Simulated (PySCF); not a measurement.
# LiI (Lithium Iodide): FCI/STO-3G

Aim: the vertical singlet–triplet gap of LiI (Lithium Iodide) at FCI/STO-3G, from 2 runs. 

Program for the calculation: PySCF 2.14.0.

18 further runs of the same task are left out: 5 that didn't finish, 13 set aside as unsound or not needed.

## Step 1: The structure to begin with

The species is LiI (2 atoms), meant as a singlet with charge 0. SMILES: `[Li][I]`. The bond length is the measured one.

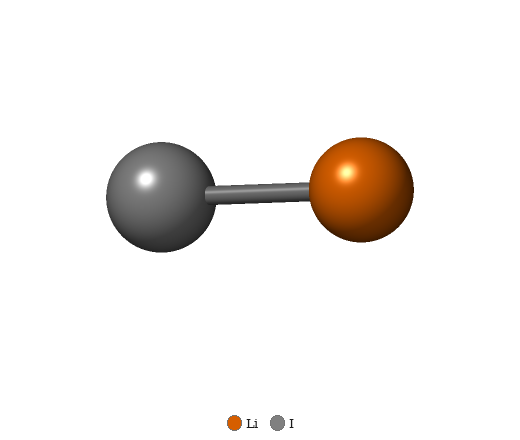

Viewed from a chosen angle; lithium orange, iodine grey.

## Step 2: A single-point energy at FCI/STO-3G

Contents of job.py:

```python
from pyscf import gto, scf, mcscf
from pyscf import fci

mol = gto.M(
    atom='''
Li   0.000000   0.000000   0.000000
I    0.000000   0.000000   2.391924
''',
    basis='sto-3g',
    verbose=4,
    max_memory=1860,
)

mf = scf.RHF(mol)
mf.conv_tol = 1e-10
mf.kernel()
if not mf.converged:
    mf = mf.newton().run(mf.mo_coeff, mf.mo_occ)

cas = mcscf.CASCI(mf, mf.mo_coeff.shape[-1] - 18, (mol.nelec[0] - 18, mol.nelec[1] - 18))  # full CI above the frozen core
cas.fcisolver = fci.direct_spin0.FCI(mol)  # even spin states alone
cas.kernel()
print('<S^2> = %.4f' % cas.fcisolver.spin_square(cas.ci, cas.ncas, cas.nelecas)[0])
etot = cas.e_tot
print('Final energy', etot)
```

Command:

```sh
OMP_NUM_THREADS=1 python job.py
```

Standard output:

```text
PySCF version 2.14.0

[INPUT] num. atoms = 2
[INPUT] num. electrons = 56
[INPUT] charge = 0
[INPUT] spin (= nelec alpha-beta = 2S) = 0
[INPUT] symmetry False subgroup None
[INPUT] Mole.unit = angstrom
[INPUT] Symbol           X                Y                Z      unit          X                Y                Z       unit  Magmom
[INPUT]  1 Li     0.000000000000   0.000000000000   0.000000000000 AA    0.000000000000   0.000000000000   0.000000000000 Bohr   0.0
[INPUT]  2 I      0.000000000000   0.000000000000   2.391924000000 AA    0.000000000000   0.000000000000   4.520081270774 Bohr   0.0

nuclear repulsion = 35.1763586703758
number of shells = 14
number of NR pGTOs = 96
number of NR cGTOs = 32
basis = sto-3g
ecp = {}

******** <class 'pyscf.scf.hf.RHF'> ********
method = RHF
initial guess = minao
damping factor = 0
level_shift factor = 0
DIIS = <class 'pyscf.scf.diis.CDIIS'>
diis_start_cycle = 1
diis_space = 8
diis_damp = 0
SCF conv_tol = 1e-10
SCF conv_tol_grad = None
SCF max_cycles = 50
direct_scf = True
direct_scf_tol = 1e-13
Set gradient conv threshold to 1e-05
Initial guess from minao.
init E= -6835.8159572263
  HOMO = -0.630109306135401  LUMO = -0.12459729462625  gap/eV = 13.75568
cycle= 1 E= -6858.04402660133  delta_E= -22.2  |g|= 0.263  |ddm|=  1.4
  HOMO = -0.181134791980006  LUMO = 0.0235337677250517  gap/eV = 5.56932
cycle= 2 E= -6858.11820286036  delta_E= -0.0742  |g|= 0.025  |ddm|= 1.16
  HOMO = -0.251478376813295  LUMO = 0.0726358861294158  gap/eV = 8.81960
cycle= 3 E= -6858.11862483952  delta_E= -0.000422  |g|= 0.006  |ddm|= 0.0715
  HOMO = -0.251323787424791  LUMO = 0.071726578166103  gap/eV = 8.79065
cycle= 4 E= -6858.11865456682  delta_E= -2.97e-05  |g|= 0.000715  |ddm|= 0.0223
  HOMO = -0.250958023362699  LUMO = 0.0715479292891454  gap/eV = 8.77583
cycle= 5 E= -6858.1186553698  delta_E= -8.03e-07  |g|= 0.00019  |ddm|= 0.00389
  HOMO = -0.250970331535028  LUMO = 0.0715552970732727  gap/eV = 8.77637
cycle= 6 E= -6858.11865539995  delta_E= -3.02e-08  |g|= 3.73e-05  |ddm|= 0.000823
  HOMO = -0.250957745510969  LUMO = 0.0715522811869266  gap/eV = 8.77594
cycle= 7 E= -6858.11865540169  delta_E= -1.74e-09  |g|= 2.81e-06  |ddm|= 0.000151
  HOMO = -0.250956152472443  LUMO = 0.0715515695334585  gap/eV = 8.77588
cycle= 8 E= -6858.11865540171  delta_E= -1.73e-11  |g|= 5.2e-07  |ddm|= 1.2e-05
  HOMO = -0.250956124362907  LUMO = 0.0715515843035648  gap/eV = 8.77588
Extra cycle  E= -6858.11865540171  delta_E=    0  |g|= 2.51e-07  |ddm|= 2.15e-06
converged SCF energy = -6858.11865540171

******** <class 'pyscf.mcscf.casci.CASCI'> ********
CAS (10e+10e, 14o), ncore = 18, nvir = 0
natorb = False
canonicalization = True
sorting_mo_energy = False
******** <class 'pyscf.fci.direct_spin0.FCISolver'> ********
max. cycles = 100
conv_tol = 1e-10
davidson only = False
linear dependence = 1e-14
level shift = 0.001
max iter space = 12
nroots = 1
pspace_size = 400
spin = None
Density matrix diagonal elements [1.99988763 1.99999139 1.99999582 1.99999582 1.99999945 1.99999945
 1.99753762 1.98262847 1.98064675 1.98064675 0.00607081 0.01945677
 0.01945677 0.01368651]
CASCI converged
CASCI E = -6858.13699821096  E(CI) = -129.244178872840  S^2 = 0.0000000
<S^2> = 0.0000
Final energy -6858.136998210964
```

Run time: 15 s. Hardware: 1 thread of Arm Neoverse V2, shared host; peak memory 0.32 GiB.

## Step 3: The triplet

Contents of run.py:

```python
from pyscf import gto, scf, mcscf

mol = gto.M(
    atom='''
Li   0.000000   0.000000   0.000000
I    0.000000   0.000000   2.391924
''',
    spin=2,
    charge=0,
    verbose=4,
    max_memory=1860,
    basis='sto-3g',
)

mf = scf.ROHF(mol)
mf.conv_tol = 1e-10
mf.kernel()
if not mf.converged:
    mf = mf.newton().run(mf.mo_coeff, mf.mo_occ)

cas = mcscf.CASCI(mf, mf.mo_coeff.shape[-1] - 18, (mol.nelec[0] - 18, mol.nelec[1] - 18))  # full CI above the frozen core
cas.fix_spin_(ss=2.0)
cas.kernel()
etot = cas.e_tot
print('Final energy', etot)
```

Command:

```sh
OMP_NUM_THREADS=1 python run.py
```

Standard output:

```text
PySCF version 2.14.0

[INPUT] num. atoms = 2
[INPUT] num. electrons = 56
[INPUT] charge = 0
[INPUT] spin (= nelec alpha-beta = 2S) = 2
[INPUT] symmetry False subgroup None
[INPUT] Mole.unit = angstrom
[INPUT] Symbol           X                Y                Z      unit          X                Y                Z       unit  Magmom
[INPUT]  1 Li     0.000000000000   0.000000000000   0.000000000000 AA    0.000000000000   0.000000000000   0.000000000000 Bohr   0.0
[INPUT]  2 I      0.000000000000   0.000000000000   2.391924000000 AA    0.000000000000   0.000000000000   4.520081270774 Bohr   0.0

nuclear repulsion = 35.1763586703758
number of shells = 14
number of NR pGTOs = 96
number of NR cGTOs = 32
basis = sto-3g
ecp = {}

******** <class 'pyscf.scf.rohf.ROHF'> ********
method = ROHF
initial guess = minao
damping factor = 0
level_shift factor = 0
DIIS = <class 'pyscf.scf.diis.CDIIS'>
diis_start_cycle = 1
diis_space = 8
diis_damp = 0
SCF conv_tol = 1e-10
SCF conv_tol_grad = None
SCF max_cycles = 50
direct_scf = True
direct_scf_tol = 1e-13
num. doubly occ = 27  num. singly occ = 2
Set gradient conv threshold to 1e-05
init E= -6835.8159572263
  HOMO = -0.124597294626256  LUMO = 0.00253658374704651  gap/eV = 3.45949
cycle= 1 E= -6857.99492022235  delta_E= -22.2  |g|= 0.127  |ddm|= 1.58
  HOMO = 0.015588794663238  LUMO = 0.190086084200999  gap/eV = 4.74831
cycle= 2 E= -6858.01143176325  delta_E= -0.0165  |g|= 0.0218  |ddm|= 0.53
  HOMO = 0.0305505951508521  LUMO = 0.200746269971447  gap/eV = 4.63126
cycle= 3 E= -6858.01260596736  delta_E= -0.00117  |g|= 0.00378  |ddm|= 0.161
  HOMO = 0.0339523032843588  LUMO = 0.201232701194635  gap/eV = 4.55193
cycle= 4 E= -6858.01264858  delta_E= -4.26e-05  |g|= 0.000516  |ddm|= 0.0351
  HOMO = 0.0342218508874609  LUMO = 0.201320221259717  gap/eV = 4.54698
cycle= 5 E= -6858.01264902839  delta_E= -4.48e-07  |g|= 5.68e-05  |ddm|= 0.00312
  HOMO = 0.0342009655498878  LUMO = 0.201306231579016  gap/eV = 4.54717
cycle= 6 E= -6858.01264903254  delta_E= -4.15e-09  |g|= 8.88e-06  |ddm|= 0.000219
  HOMO = 0.0342033263242428  LUMO = 0.20130727607917  gap/eV = 4.54713
cycle= 7 E= -6858.01264903264  delta_E= -9.64e-11  |g|= 9.81e-07  |ddm|= 3.17e-05
  HOMO = 0.0342029306148048  LUMO = 0.201307220826607  gap/eV = 4.54714
Extra cycle  E= -6858.01264903264  delta_E= -4.55e-12  |g|= 2.88e-07  |ddm|= 3.1e-06
converged SCF energy = -6858.01264903264

******** <class 'pyscf.mcscf.casci.CASCI'> ********
CAS (11e+9e, 14o), ncore = 18, nvir = 0
natorb = False
canonicalization = True
sorting_mo_energy = False
******** <class 'pyscf.fci.addons.SpinPenaltyFCISolver'> ********
max. cycles = 200
conv_tol = 1e-08
davidson only = True
linear dependence = 1e-12
level shift = 0.001
max iter space = 12
nroots = 1
pspace_size = 400
spin = None
Density matrix diagonal elements [1.99986882 1.99999689 1.9999956  1.99999865 1.99999749 1.99999803
 1.99707399 1.99118169 1.99764431 1.00413345 0.99411031 0.00743548
 0.00396531 0.00459998]
CASCI converged
CASCI E = -6858.01869862422  E(CI) = -129.121519788292  S^2 = 2.0000000
Final energy -6858.018698624215
```

Wall time 15 s (1 thread of Arm Neoverse V2, shared host); peak memory 0.23 GiB.

## Step 4: Outcome

At FCI/STO-3G, 18 core orbitals frozen:

```
                                             quantity           value
                                singlet: total energy  -6858.13700 Eh
        singlet: dipole moment (Hartree–Fock density)          4.84 D
         singlet: HOMO energy (Hartree–Fock orbitals)        -6.83 eV
         singlet: LUMO energy (Hartree–Fock orbitals)         1.95 eV
       singlet: HOMO–LUMO gap (Hartree–Fock orbitals)         8.78 eV
singlet: correlation energy (18 core orbitals frozen)       -18.3 mEh
                                triplet: total energy  -6858.01870 Eh
        triplet: dipole moment (Hartree–Fock density)          5.81 D
triplet: correlation energy (18 core orbitals frozen)        -6.0 mEh
     vertical energy of the triplet above the singlet        3.219 eV
```

In words: At this shape the triplet lies 3.22 eV (311 kJ/mol) above the singlet. In a minimal basis such a difference can be off by several eV, whatever the method. Relativity is left out (singlet) although the molecule holds a heavy atom. Relativity is left out (triplet) although the molecule holds a heavy atom.
